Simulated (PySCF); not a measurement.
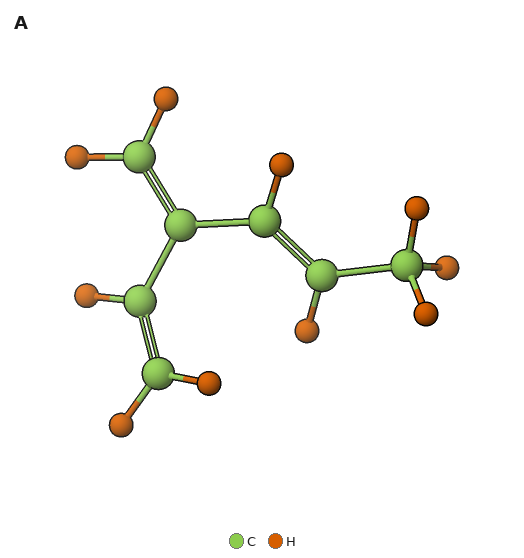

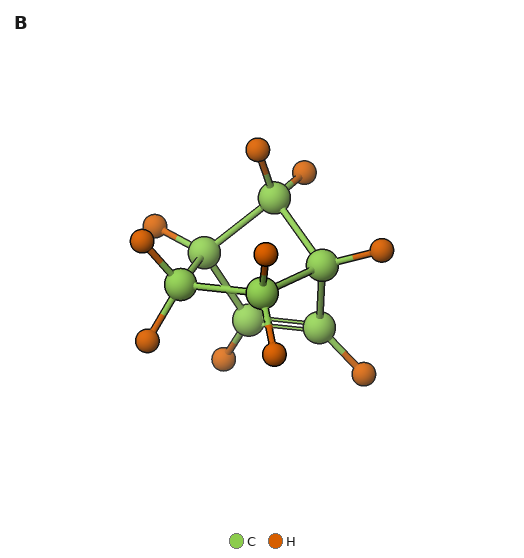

2 stationary structures of one formula. Geometries: PBE0-D3(BJ)/def2-SVP. Electronic energies: PBE0-D3(BJ)/def2-SVP (PySCF 2.14.0), without zero-point energy. No frequency run is at hand to confirm each as a minimum. Each is one conformer, not always the lowest.

**Which is lowest in energy, and by how much?**

B is lowest; A lies 27.4 kcal/mol above it. A is `C=CC(=C)/C=C/C`, B is `C1=C[C@H]2CC[C@@H]1C2`.

Of two timed runs behind this (PBE0-D3(BJ)/def2-SVP geometry optimisation; inputs of 17 atoms), the shorter took 34 s of wall time and the longer 71 s, on one thread (processor not recorded).
